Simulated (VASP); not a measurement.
# Molecules on rock-salt CaO(001)

Do small molecules bind whole or split on this face, and how strongly? Model: rock-salt CaO(001), 2 x 2, four layers.

Program: VASP 6.6.1. Level of theory: PBE with D3(BJ); plane waves and PAW (Ca_sv, O), in the first sound run; inputs show where later runs differ. Results are calculated unless marked as measured.

## Step 1: Set-up

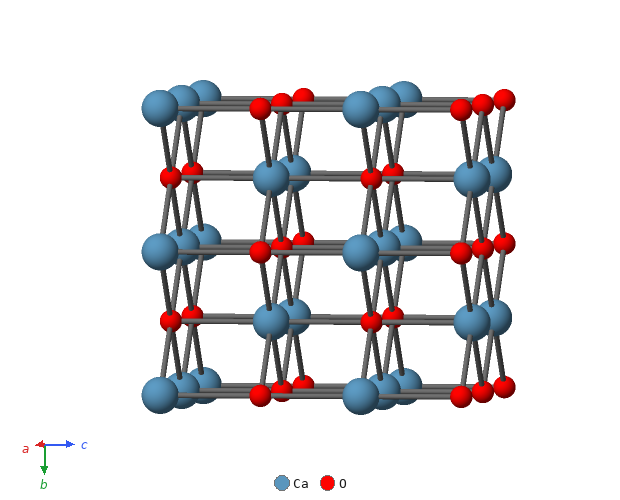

The cell as given, from the side, with the c axis across the page (calcium blue, oxygen red). Some periodic images of atoms are drawn too.

The cell holds 32 atoms: 16 Ca and 16 O. Cell: a = 6.817 Å, b = 6.817 Å, c = 21.230 Å, α = 90.0°, β = 90.0°, γ = 90.0°. It derives from CaO. Vacuum lies along c.

## Step 2: Relax the state, PBE

State “clean”: the free atoms relax, with the lowest layers held.

Level: PBE with D3(BJ); plane waves and PAW (Ca_sv, O).

INCAR

```
SYSTEM = CaO
PREC = Normal
ENCUT = 400
EDIFF = 1E-05
NELM = 120
ISMEAR = 0
SIGMA = 0.05
LREAL = Auto
ALGO = Fast
GGA = PE
IVDW = 12
NBANDS = 152
LASPH = .TRUE.
LORBIT = 11
LWAVE = .FALSE.
LCHARG = .FALSE.
NCORE = 4
IBRION = 2
NSW = 90
ISIF = 2
EDIFFG = -0.04
POTIM = 0.4
MAXMIX = 40
IDIPOL = 3
LDIPOL = .TRUE.
DIPOL = 0.5 0.5 0.5
ISYM = 0
```

POSCAR

```
CaO
1.0
    6.8165093700      0.0000000000      0.0000000000
    0.0000000000      6.8165093700      0.0000000000
    0.0000000000      0.0000000000     21.2300000000
Ca O
16 16
Selective dynamics
Direct
    0.0000000000      0.0000000000      0.3297220910  F F F
    0.0000000000      0.0000000000      0.5567593030  T T T
    0.0000000000      0.5000000000      0.3297220910  F F F
    0.0000000000      0.5000000000      0.5567593030  T T T
    0.5000000000      0.0000000000      0.3297220910  F F F
    0.5000000000      0.0000000000      0.5567593030  T T T
    0.5000000000      0.5000000000      0.3297220910  F F F
    0.5000000000      0.5000000000      0.5567593030  T T T
    0.2500000000      0.2500000000      0.4432406970  F F F
    0.2500000000      0.2500000000      0.6702779090  T T T
    0.2500000000      0.7500000000      0.4432406970  F F F
    0.2500000000      0.7500000000      0.6702779090  T T T
    0.7500000000      0.2500000000      0.4432406970  F F F
    0.7500000000      0.2500000000      0.6702779090  T T T
    0.7500000000      0.7500000000      0.4432406970  F F F
    0.7500000000      0.7500000000      0.6702779090  T T T
    0.2500000000      0.2500000000      0.3297220910  F F F
    0.2500000000      0.2500000000      0.5567593030  T T T
    0.2500000000      0.7500000000      0.3297220910  F F F
    0.2500000000      0.7500000000      0.5567593030  T T T
    0.7500000000      0.2500000000      0.3297220910  F F F
    0.7500000000      0.2500000000      0.5567593030  T T T
    0.7500000000      0.7500000000      0.3297220910  F F F
    0.7500000000      0.7500000000      0.5567593030  T T T
    0.0000000000      0.0000000000      0.4432406970  F F F
    0.0000000000      0.0000000000      0.6702779090  T T T
    0.0000000000      0.5000000000      0.4432406970  F F F
    0.0000000000      0.5000000000      0.6702779090  T T T
    0.5000000000      0.0000000000      0.4432406970  F F F
    0.5000000000      0.0000000000      0.6702779090  T T T
    0.5000000000      0.5000000000      0.4432406970  F F F
    0.5000000000      0.5000000000      0.6702779090  T T T
```

KPOINTS

```
Automatic mesh
0
Monkhorst-Pack
2 2 1
0 0 0
```

PAW data sets: Ca_sv and O (PBE family, release 64).

The run is started by

```sh
$ mpirun -np 4 vasp_std
```

The program printed:

```text
[banner, memory and clock lines left out]
running    4 mpi-ranks, on    1 nodes
[...]
LDA part: xc-table for (Slater+PW92), standard interpolation
 POSCAR, INCAR and KPOINTS ok, starting setup
[...]
entering main loop
       N       E                     dE             d eps       ncg     rms          rms(c)
DAV:   1     0.269728993869E+04    0.26973E+04   -0.11566E+05   712   0.128E+03
DAV:   2     0.610077727767E+02   -0.26363E+04   -0.25803E+04   760   0.429E+02
DAV:   3    -0.216477525391E+03   -0.27749E+03   -0.27592E+03   800   0.125E+02
DAV:   4    -0.234562012791E+03   -0.18084E+02   -0.18041E+02   936   0.327E+01
[...]
RMM:  18    -0.201553127488E+03   -0.40856E-02   -0.50725E-03  1027   0.124E-01    0.266E-02
RMM:  19    -0.201554650457E+03   -0.15230E-02   -0.27588E-03  1012   0.865E-02    0.418E-02
RMM:  20    -0.201555640075E+03   -0.98962E-03   -0.14795E-03  1016   0.743E-02    0.177E-02
WARNING in EDDRMM: call to ZHEGV failed, returncode =   8  4     89
[...]
WARNING in EDDRMM: call to ZHEGV failed, returncode =   6  3     77
[...]
WARNING in EDDRMM: call to ZHEGV failed, returncode =   6  3     58
   3 F= -.20813687E+03 E0= -.20813687E+03  d E =-.282842E-01
   4 F= -.20813713E+03 E0= -.20813713E+03  d E =-.285457E-01
   5 F= -.20813912E+03 E0= -.20813912E+03  d E =-.199015E-02
[...]
WARNING in EDDRMM: call to ZHEGV failed, returncode =   8  4     68
   6 F= -.20814103E+03 E0= -.20814103E+03  d E =-.389924E-02
   7 F= -.20814226E+03 E0= -.20814226E+03  d E =-.123134E-02
[...]
WARNING in EDDRMM: call to ZHEGV failed, returncode =   6  3     71
   8 F= -.20814528E+03 E0= -.20814528E+03  d E =-.424887E-02
[...]
WARNING in EDDRMM: call to ZHEGV failed, returncode =   8  4     52
WARNING in EDDRMM: call to ZHEGV failed, returncode =   8  4     52
   9 F= -.20814804E+03 E0= -.20814804E+03  d E =-.701022E-02
[...]
WARNING in EDDRMM: call to ZHEGV failed, returncode =   6  3     97
  10 F= -.20814857E+03 E0= -.20814857E+03  d E =-.528568E-03
 trial-energy change:   -0.000529  1 .order   -0.001035   -0.001998   -0.000072
 step:   1.7528(harm=  1.7528)  dis= 0.00287  next Energy=  -208.149079 (dE=-0.104E-02)
 reached required accuracy - stopping structural energy minimisation
```

It took 3.2 min on 4 MPI ranks of Intel Xeon 6975P-C (Granite Rapids), shared host; peak memory 0.97 GiB; 13 min of CPU time.

Lines that name or quote the potential files are left out of all logs, and their timing lines are given in words.

OUTCAR, selected parts (step 2):

```text
 Edisp (eV)   -6.59058

 Edisp (eV)   -6.59024

  Total     -24.14820   -24.14722   -12.12018     0.00063    -0.00030     0.00008
  in kB     -39.22124   -39.21965   -19.68546     0.00102    -0.00048     0.00013
  external pressure =      -32.71 kB  Pullay stress =        0.00 kB

 POSITION                                       TOTAL-FORCE (eV/Angst)
 -----------------------------------------------------------------------------------
      0.00000      0.00000      7.00000        -0.000006     -0.000030      0.095544
      0.00000      6.81649     11.80478         0.000116      0.000118     -0.010397
      0.00000      3.40825      7.00000        -0.000008      0.000008      0.095601
      6.81651      3.40826     11.80477         0.000049     -0.000058     -0.010694
      3.40825      0.00000      7.00000         0.000021     -0.000019      0.095567
      3.40826      0.00000     11.80477        -0.000120     -0.000009     -0.010479
      3.40825      3.40825      7.00000        -0.000012      0.000002      0.095511
      3.40824      3.40826     11.80478         0.000007      0.000052     -0.010232
      1.70413      1.70413      9.41000        -0.000052      0.000059     -0.088046
      1.70413      1.70415     14.17069         0.000190     -0.000117      0.004137
      1.70413      5.11238      9.41000        -0.000080     -0.000073     -0.087852
      1.70412      5.11240     14.17073         0.000109      0.000062      0.002790
      5.11238      1.70413      9.41000         0.000073      0.000082     -0.087865
      5.11240      1.70413     14.17069        -0.000441     -0.000037      0.002964
[...]
-----------------------------------------------------------------------------------
    total drift:                               -0.000051      0.000152     -0.089960

  FREE ENERGIE OF THE ION-ELECTRON SYSTEM (eV)
  ---------------------------------------------------
  free  energy   TOTEN  =      -208.1485710819 eV

  energy  without entropy=     -208.1485710819  energy(sigma->0) =     -208.14857108

 reached required accuracy - stopping structural energy minimisation

[... 3 further parts left out ...]
[key lines of the parts left out:]
E-fermi :  -0.9357
```

Read from the output:

* energy(sigma→0) of the program: -208.1486 eV
* ionic steps: 10

## Step 3: Potential of the state, PBE

State “clean”: a tighter run that also writes the potential.

This step took 2 runs, the first refused by the program; the last is shown.

Level: PBE with D3(BJ); plane waves and PAW (Ca_sv, O).

INCAR

```
SYSTEM = CaO
PREC = Normal
ENCUT = 400
EDIFF = 1E-06
NELM = 120
ISMEAR = 0
SIGMA = 0.05
LREAL = Auto
ALGO = Fast
GGA = PE
IVDW = 12
NBANDS = 152
LASPH = .TRUE.
LORBIT = 11
LWAVE = .FALSE.
LCHARG = .TRUE.
NCORE = 4
IDIPOL = 3
LDIPOL = .TRUE.
DIPOL = 0.5 0.5 0.499
LVHAR = .TRUE.
LVACPOTAV = .TRUE.
NEDOS = 1500
SYMPREC = 1E-04
```

POSCAR

```
CaO
1.0
    6.8165093700      0.0000000000      0.0000000000
    0.0000000000      6.8165093700      0.0000000000
    0.0000000000      0.0000000000     21.2300000000
Ca O
16 16
Selective dynamics
Direct
    0.0000000000      0.0000000000      0.3297220910  F F F
    0.0000006923      0.9999972953      0.5560422774  T T T
    0.0000000000      0.5000000000      0.3297220910  F F F
    0.9999998617      0.5000006582      0.5560421561  T T T
    0.5000000000      0.0000000000      0.3297220910  F F F
    0.5000009029      0.0000001992      0.5560418832  T T T
    0.5000000000      0.5000000000      0.3297220910  F F F
    0.4999984459      0.5000005101      0.5560424628  T T T
    0.2500000000      0.2500000000      0.4432406970  F F F
    0.2500003273      0.2500028738      0.6674841216  T T T
    0.2500000000      0.7500000000      0.4432406970  F F F
    0.2499996395      0.7500029640      0.6674860296  T T T
    0.7500000000      0.2500000000      0.4432406970  F F F
    0.7500024986      0.2499999630      0.6674840841  T T T
    0.7500000000      0.7500000000      0.4432406970  F F F
    0.7499972722      0.7500008700      0.6674851054  T T T
    0.2500000000      0.2500000000      0.3297220910  F F F
    0.2499983481      0.2499999746      0.5563984392  T T T
    0.2500000000      0.7500000000      0.3297220910  F F F
    0.2499998072      0.7500051917      0.5563986358  T T T
    0.7500000000      0.2500000000      0.3297220910  F F F
    0.7500003307      0.2499995284      0.5563982421  T T T
    0.7500000000      0.7500000000      0.3297220910  F F F
    0.7499997868      0.7499998683      0.5563969977  T T T
    0.0000000000      0.0000000000      0.4432406970  F F F
    0.9999982857      0.9999983103      0.6666831876  T T T
    0.0000000000      0.5000000000      0.4432406970  F F F
    0.0000026218      0.4999991856      0.6666815911  T T T
    0.5000000000      0.0000000000      0.4432406970  F F F
    0.5000027832      0.9999986135      0.6666814073  T T T
    0.5000000000      0.5000000000      0.4432406970  F F F
    0.4999991249      0.5000032422      0.6666838156  T T T
```

KPOINTS is that of step 2.

The run is started by

```sh
$ mpirun -np 4 vasp_std
```

The program printed:

```text
[banner, memory and clock lines left out]
running    4 mpi-ranks, on    1 nodes
[...]
LDA part: xc-table for (Slater+PW92), standard interpolation
 POSCAR, INCAR and KPOINTS ok, starting setup
[...]
WARNING: random wavefunctions but no delay for mixing, default for NELMDL
 entering main loop
       N       E                     dE             d eps       ncg     rms          rms(c)
DAV:   1     0.266825462795E+04    0.26683E+04   -0.11685E+05   360   0.129E+03
DAV:   2     0.516527099694E+02   -0.26166E+04   -0.25539E+04   384   0.428E+02
DAV:   3    -0.216627803619E+03   -0.26828E+03   -0.26677E+03   392   0.123E+02
DAV:   4    -0.234842154407E+03   -0.18214E+02   -0.18170E+02   480   0.328E+01
[...]
RMM:  20    -0.201557094132E+03   -0.84607E-03   -0.16639E-03   580   0.747E-02    0.184E-02
RMM:  21    -0.201557510671E+03   -0.41654E-03   -0.82761E-04   566   0.535E-02    0.140E-02
RMM:  22    -0.201557816676E+03   -0.30601E-03   -0.52156E-04   566   0.408E-02    0.705E-03
WARNING in EDDRMM: call to ZHEGV failed, returncode =   8  4     62
RMM:  23    -0.201557894332E+03   -0.77656E-04   -0.29856E-04   536   0.312E-02    0.854E-03
RMM:  24    -0.201557908968E+03   -0.14635E-04   -0.15741E-04   542   0.239E-02    0.184E-03
WARNING in EDDRMM: call to ZHEGV failed, returncode =   8  4     52
WARNING in EDDRMM: call to ZHEGV failed, returncode =   8  4     72
RMM:  25    -0.201557920874E+03   -0.11906E-04   -0.10895E-04   508   0.179E-02    0.333E-03
WARNING in EDDRMM: call to ZHEGV failed, returncode =   6  3     18
WARNING in EDDRMM: call to ZHEGV failed, returncode =   6  3     49
WARNING in EDDRMM: call to ZHEGV failed, returncode =   6  3     79
WARNING in EDDRMM: call to ZHEGV failed, returncode =   8  4     80
RMM:  26    -0.201557927978E+03   -0.71037E-05   -0.53223E-05   497   0.133E-02    0.276E-03
WARNING in EDDRMM: call to ZHEGV failed, returncode =   8  4     46
 num prob  num prob  num prob RMM:  27    -0.201557931505E+03   -0.35274E-05   -0.34774E-05   427   0.996E-03    0.422E-03
 num prob RMM:  28    -0.201557933921E+03   -0.24164E-05   -0.19671E-05   414   0.784E-03    0.525E-03
WARNING in EDDRMM: call to ZHEGV failed, returncode =   8  4     17
WARNING in EDDRMM: call to ZHEGV failed, returncode =   8  4     31
WARNING in EDDRMM: call to ZHEGV failed, returncode =   8  4     36
 num prob  num prob RMM:  29    -0.201557934926E+03   -0.10046E-05   -0.11034E-05   347   0.606E-03    0.579E-03
 num prob  num prob RMM:  30    -0.201557935496E+03   -0.57040E-06   -0.69608E-06   342   0.505E-03
|                                                                             |
|           W    W    AA    RRRRR   N    N  II  N    N   GGGG   !!!           |
|           W    W   A  A   R    R  NN   N  II  NN   N  G    G  !!!           |
|           W    W  A    A  R    R  N N  N  II  N N  N  G       !!!           |
|           W WW W  AAAAAA  RRRRR   N  N N  II  N  N N  G  GGG   !            |
|           WW  WW  A    A  R   R   N   NN  II  N   NN  G    G                |
|           W    W  A    A  R    R  N    N  II  N    N   GGGG   !!!           |
|                                                                             |
|     Did not find any points to average over, which means that no vacuum     |
|     field-free region was found. Please increase the size of  your cell     |
|     in the dimension of the dipole correction to obtain accurate            |
|     workfunction values.                                                    |
|                                                                             |

   1 F= -.20814817E+03 E0= -.20814817E+03  d E =-.117721E-12
```

The job ended after 36 s (4 MPI ranks; peak memory 0.88 GiB).

Parts of OUTCAR (step 3):

```text
  LATTYP: Found a simple tetragonal cell.
 ALAT       =     6.8165093700
 C/A-ratio  =     3.1144972958

 Subroutine GETGRP returns: Found  8 space group operations
 (whereof  8 operations were pure point group operations)

The static configuration has the point symmetry C_4v.

 Found      1 irreducible k-points:

   k-points           NKPTS =      1   k-points in BZ     NKDIM =      1   number of bands    NBANDS=    152

   dimension x,y,z NGX =    36 NGY =   36 NGZ =  108
   dimension x,y,z NGXF=    72 NGYF=   72 NGZF=  216

   ENCUT  =  400.0 eV  29.40 Ry    5.42 a.u.  11.12 11.12 34.62*2*pi/ulx,y,z

   NELECT =     256.0000    total number of electrons

 dipolmoment           0.000000      0.000000     -0.020239 electrons x Angstroem

 E-fermi :  -1.0380

 k-point     1 :       0.2500    0.2500    0.0000
  band No.  band energies     occupation
    ...
    124      -1.6299      2.00000
    125      -1.5518      2.00000
    126      -1.5262      2.00000
    127      -1.3810      2.00000
    128      -1.2939      2.00000
    129       2.1811      0.00000
    130       2.3446      0.00000
    131       3.0784      0.00000
    132       3.3590      0.00000
    133       3.4982      0.00000
    ...

 Edisp (eV)   -6.59024

  Total     -24.21073   -24.21073   -12.23977     0.00000     0.00000    -0.00000
  in kB     -39.32279   -39.32279   -19.87969     0.00000     0.00000    -0.00000
  external pressure =      -32.84 kB  Pullay stress =        0.00 kB

 POSITION                                       TOTAL-FORCE (eV/Angst)
 -----------------------------------------------------------------------------------
      0.00000      0.00000      7.00000        -0.000000      0.000000      0.090328
      0.00000      6.81649     11.80478        -0.000000      0.000000     -0.033313
      0.00000      3.40825      7.00000        -0.000000      0.000000      0.090328
      6.81651      3.40826     11.80477        -0.000000     -0.000000     -0.033313
      3.40825      0.00000      7.00000        -0.000000      0.000000      0.090328
      3.40826      0.00000     11.80477         0.000000     -0.000000     -0.033313
      3.40825      3.40825      7.00000        -0.000000      0.000000      0.090328
      3.40824      3.40826     11.80478         0.000000     -0.000000     -0.033313
      1.70413      1.70413      9.41000        -0.000000      0.000000     -0.103445
      1.70413      1.70415     14.17069        -0.000000     -0.000000     -0.014990
      1.70413      5.11238      9.41000        -0.000000      0.000000     -0.103445
      1.70412      5.11240     14.17073        -0.000000      0.000000     -0.014990
      5.11238      1.70413      9.41000        -0.000000      0.000000     -0.103445
      5.11240      1.70413     14.17069        -0.000000     -0.000000     -0.014990
      5.11238      5.11238      9.41000        -0.000000      0.000000     -0.103445
      5.11236      5.11239     14.17071         0.000000     -0.000000     -0.014990
      1.70413      1.70413      7.00000        -0.000000      0.000000      0.213661
      1.70412      1.70413     11.81234         0.000000      0.000000      0.029710
      1.70413      5.11238      7.00000        -0.000000      0.000000      0.213661
      1.70413      5.11242     11.81234         0.000000     -0.000000      0.029710
      5.11238      1.70413      7.00000        -0.000000      0.000000      0.213661
      5.11238      1.70412     11.81233         0.000000      0.000000      0.029710
      5.11238      5.11238      7.00000        -0.000000      0.000000      0.213661
      5.11238      5.11238     11.81231         0.000000     -0.000000      0.029710
      0.00000      0.00000      9.41000        -0.000000      0.000000     -0.205809
      6.81650      6.81650     14.15368         0.000000      0.000000      0.023859
      0.00000      3.40825      9.41000        -0.000000      0.000000     -0.205809
      0.00002      3.40825     14.15365        -0.000000      0.000000      0.023859
      3.40825      0.00000      9.41000        -0.000000      0.000000     -0.205809
      3.40827      6.81650     14.15365         0.000000     -0.000000      0.023859
      3.40825      3.40825      9.41000        -0.000000      0.000000     -0.205809
      3.40825      3.40828     14.15370         0.000000      0.000000      0.023859
 -----------------------------------------------------------------------------------
    total drift:                               -0.006735     -0.057773      0.002978

  FREE ENERGIE OF THE ION-ELECTRON SYSTEM (eV)
  ---------------------------------------------------
  free  energy   TOTEN  =      -208.1481722455 eV

  energy  without entropy=     -208.1481722455  energy(sigma->0) =     -208.14817225

 vacuum level on the upper side and lower side of the slab         2.909         2.987

 total charge
# of ion       s       p       d       tot
------------------------------------------
    1        2.036   5.865   0.276   8.177
    2        2.041   5.882   0.305   8.229
    3        2.036   5.865   0.276   8.177
    4        2.041   5.882   0.305   8.229
    5        2.036   5.865   0.276   8.177
    6        2.041   5.882   0.305   8.229
    7        2.036   5.865   0.276   8.177
    8        2.041   5.882   0.305   8.229
    9        2.040   5.880   0.298   8.218
   10        2.037   5.866   0.283   8.186
   11        2.040   5.880   0.298   8.218
   12        2.037   5.866   0.283   8.186
   13        2.040   5.880   0.298   8.218
   14        2.037   5.866   0.283   8.186
   15        2.040   5.880   0.298   8.218
   16        2.037   5.866   0.283   8.186
   17        1.576   3.428   0.000   5.004
   18        1.576   3.466   0.000   5.041
   19        1.576   3.428   0.000   5.004
   20        1.576   3.466   0.000   5.041
   21        1.576   3.428   0.000   5.004
   22        1.576   3.466   0.000   5.041
   23        1.576   3.428   0.000   5.004
   24        1.576   3.466   0.000   5.041
   25        1.575   3.462   0.000   5.037
   26        1.576   3.433   0.000   5.010
   27        1.575   3.462   0.000   5.037
   28        1.576   3.433   0.000   5.010
   29        1.575   3.462   0.000   5.037
   30        1.576   3.433   0.000   5.010
   31        1.575   3.462   0.000   5.037
   32        1.576   3.433   0.000   5.010
--------------------------------------------------
tot         57.828 149.128   4.652 211.607

[... 1 part as in an earlier step ...]

[... 3 further parts left out ...]
```

Read from the output:

```
energy(sigma→0) of the program : -208.1482 eV
```

[end of part 1 of 3]

[Lines on the potential files, build, host, timing and source positions are cut from VASP's logs without a mark.]

[Logs are printed without paths, hosts, clocks, repeated set-up lines and the standing remarks that a program may print on its own settings, such as how far it seeks lower states.]

[Hosts, paths, dates, database ids (printed as entryN), source tags and the programs' standing remarks are cut or masked in the printed files.]

[In band tables of VASP the shares of atoms and orbitals are scaled to a sum of 1 inside the atoms' spheres.]
